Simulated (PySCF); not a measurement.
C8H8SSi (SMILES Sc1cccc2c1C=C[SiH2]2)

Input file:

```
{"job": {"kind": "nmr", "xc": "PBE0", "basis": "pcSseg-1"}, "charge": 0, "multiplicity": 1}
S      1.610857     2.669235     0.104799
C      1.213137     0.941745     0.086544
C      2.213913    -0.020673     0.171406
C      1.889846    -1.363800     0.158887
C      0.564283    -1.767731     0.059693
C     -0.438506    -0.825019    -0.026404
C     -0.116768     0.543329    -0.012542
C     -1.257146     1.439839    -0.109074
C     -2.463985     0.868882    -0.200564
Si    -2.314394    -1.007384    -0.174486
H      2.928454     2.500897     0.208890
H      3.249324     0.282307     0.248554
H      2.678559    -2.098691     0.227931
H      0.321388    -2.820263     0.049662
H     -1.086714     2.507898    -0.104538
H     -3.363817     1.455980    -0.278904
H     -2.915049    -1.642614     0.999833
H     -2.722141    -1.657621    -1.421344
```

Command:

```sh
OMP_NUM_THREADS=1 python probes_run.py task.json out
```

Geometry: GFN2-xTB.

These are results of PySCF 2.14.0, PBE0/pcSseg-1, SCF density, gas phase, non-relativistic, not measurements.

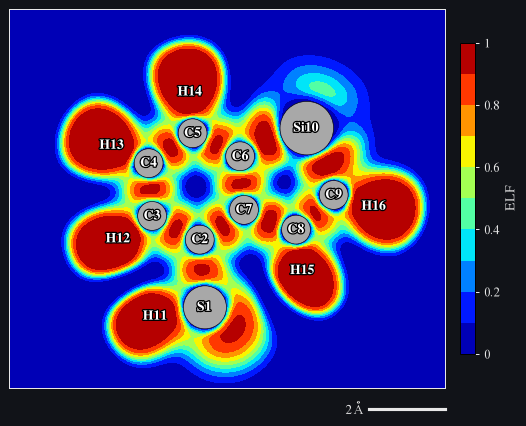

Figure 1. Electron localisation function on the plane of atoms C2, C7 and C8. Grey discs cover the atomic cores.

> Interpret the plot.

- The section cuts through S, C, Si and H sites.
- C–C (1.34 Å): the ELF peaks at about 0.90 between the atoms: a multiple bond.
- C–S (1.77 Å): the ELF peaks at about 0.95 between the atoms: a covalent bond.
- C–Si (1.88 Å): the ELF peaks at about 0.95 between the atoms (a covalent bond).
- C–H (1.08 Å): the ELF climbs to about 1 towards the hydrogen, as it does in any bond to H; an ordinary covalent bond to hydrogen.
- C–C (1.38 Å): the ELF peaks at about 0.95 between the atoms: localised, covalent bonding.
- The ELF also peaks beside S1, away from the bonds: lone-pair regions.

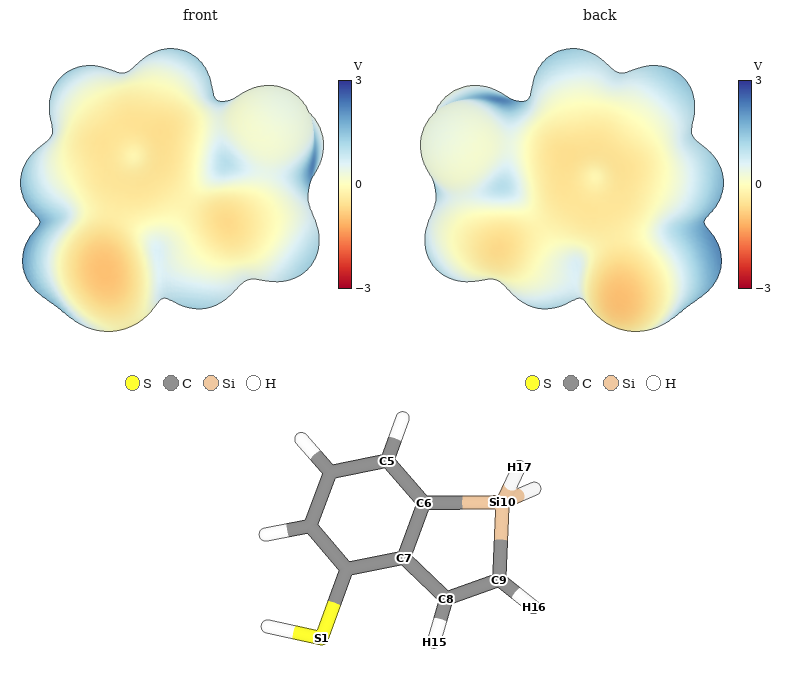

Figure 2. The electrostatic potential painted on the density surface at 0.004 e/bohr³, seen from the front and from behind; the colour scale runs from red (negative) to blue (positive). The bare structure is drawn below in the same view.

> Which sites attract a positive test charge, and which a negative one?

A positive charge is drawn to the negative regions and a negative charge to the positive ones. The most negative region (about −1.0 V, or −23 kcal/mol for a unit charge) lies over S1, the most positive (about +2.1 V, or +48 kcal/mol for a unit charge) over Si10 and H11.

Run time: the PBE0/pcSseg-1 NMR shielding run behind this (18 atoms in its input) needed 65 s of wall time on one thread of Arm Neoverse V1, with a peak memory of 1.1 GiB. The host was shared, so the time is rough.
